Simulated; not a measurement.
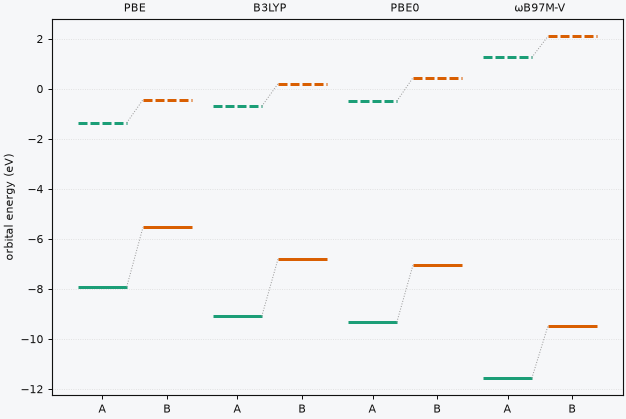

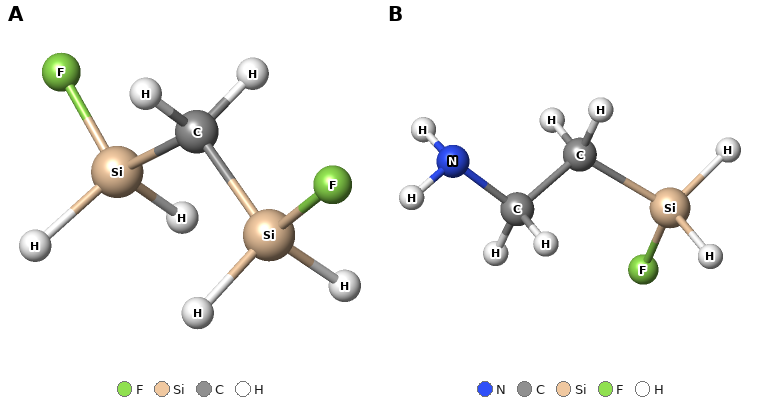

One change: A, CH₆F₂Si₂ (SMILES F[SiH2]C[SiH2]F), becomes B, C₂H₈FNSi (SMILES NCC[SiH2]F). SiH₂F (bound through Si) on C is replaced by CH₄N (bound through C). HOMO (solid) and LUMO (dashed) computed in def2-TZVPP at PBE0-D4/def2-TZVP geometries, both minima by their frequencies, gas phase. Empty levels above zero depend strongly on the basis.

> What does the change do to HOMO and LUMO?

PBE: the HOMO rises by 2.37 eV, the LUMO rises by 0.92 eV, and the separation goes from 6.55 to 5.10 eV. B3LYP: the HOMO rises by 2.29 eV, the LUMO rises by 0.90 eV, and the separation goes from 8.39 to 7.01 eV. PBE0: the HOMO rises by 2.29 eV, the LUMO rises by 0.94 eV, and the separation goes from 8.84 to 7.49 eV. ωB97M-V: the HOMO rises by 2.10 eV, the LUMO rises by 0.85 eV, and the separation goes from 12.82 to 11.57 eV.

> Do the functionals agree on the effect?

They agree on the direction for both levels; the HOMO shift lies between 2.10 and 2.37 eV and the LUMO shift between 0.85 and 0.94 eV, while the separations themselves differ by up to 6.5 eV between functionals.

Known limits of this run: one conformer of each flexible molecule.
